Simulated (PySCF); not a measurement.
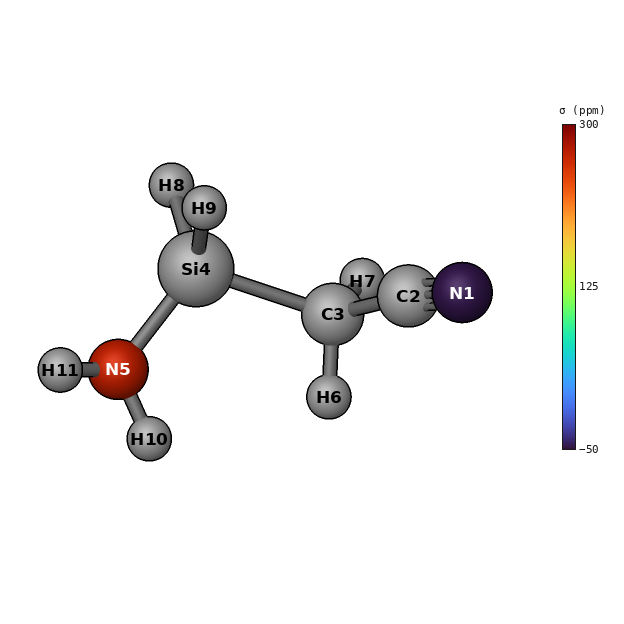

Atoms are coloured by their isotropic NMR shieldings (N only, the others grey). Geometry: a frame of a GFN2-xTB molecular-dynamics simulation, not a minimum. Level of theory: GIAO PBE0/pcSseg-1 NMR shielding, non-relativistic, gas phase (PySCF 2.14.0).

List the isotropic NMR shieldings of the N atoms.

```csv
atom,σ (ppm)
N1,−46.2
N5,269.9
```

Run time: the PBE0/pcSseg-1 NMR shielding run behind this (11 atoms in its input) took 21 s of wall time on one thread (processor not recorded).
